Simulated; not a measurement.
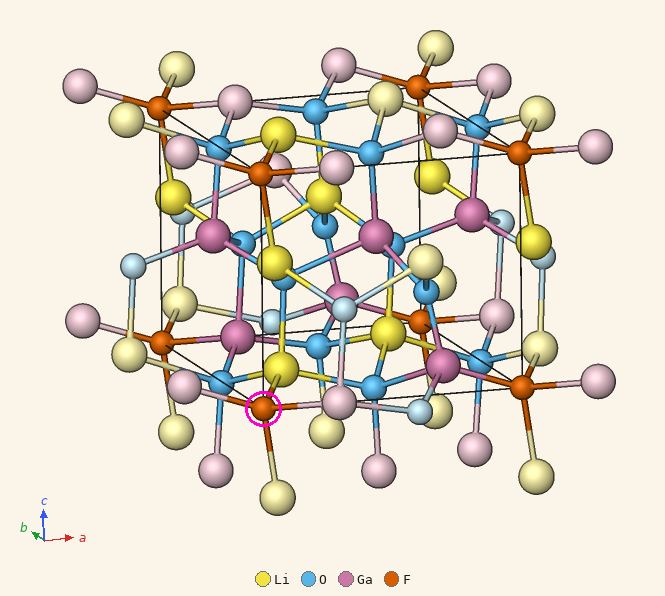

An orthographic ball-and-stick view of the structure, slightly off an axis. The lines enclose the simulation cell; boundary atoms appear with their images. Outside the box, the atoms bonded to those within are drawn, in fainter colours.

Size of the cell: a = 5.451 Å, b = 6.152 Å, c = 4.781 Å, α = 87.97°, β = 89.68°, γ = 90.87°.

The composition is Li4Ga4O7F.

### How far does the bonding extend?

The bonds build a three-dimensional framework.

### What is the environment of the ringed atom?

It is the only fluorine atom in the cell, bonded to two Li and two Ga in a distorted tetrahedral arrangement (about 1.9 to 2.0 Å to Li, 1.7 to 1.9 Å to Ga).

Note that this is a known structure type with a point defect put in, with the atoms shaken, and that it hasn't been relaxed. It was run through an electronic-structure code as a DFT input.

At this level of theory the cell isn't at rest (compressed, at 34 GPa and forces up to 12.8 eV/Å), so its distances can differ from those at equilibrium, the more so the softer the solid.

Run time: the run behind this (16 atoms in its input) took 1.9 min on 2 threads (processor not recorded). Launch command: `dft run input.yaml --threads 2 --pin off --max-ram 5120MiB --backend cpu --events-out ev --progress --plain --runs-dir out`. The program was a development build.
